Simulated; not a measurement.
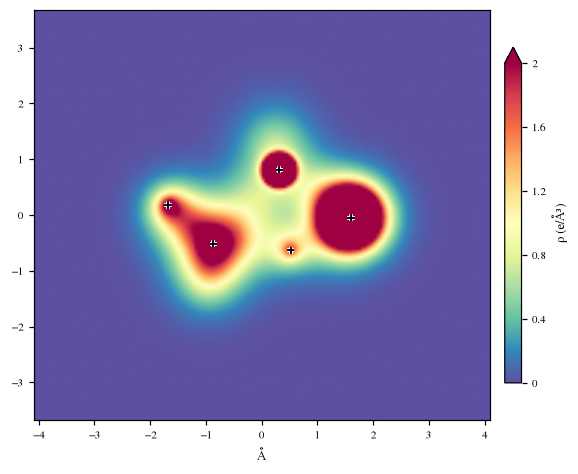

The total electron density on a plane through atoms (crosses mark nuclei in the plane).

Computed with RKS PBE0-D4/def2-TZVPP.

Candidates:
A. CH5BF2O
B. GeH6P···HS
C. CH4OSSi

Which candidate gave the map?

Candidate A: CH5BF2O on the plane of atoms B1, O6 and H5, which holds B, C, H and O. O6···H5 (1.23 Å): the density falls to about 1.1 e/Å³ on the way. B–O (1.55 Å): ρ at the midpoint is about 1.4 e/Å³.

Timing: 3 timed runs behind this (PBE0-D4/def2-TZVPP) took 2.5 to 3.3 s of wall time each, on 4 threads of Arm Neoverse N1 or Arm Neoverse V2. Shared hosts; development build.
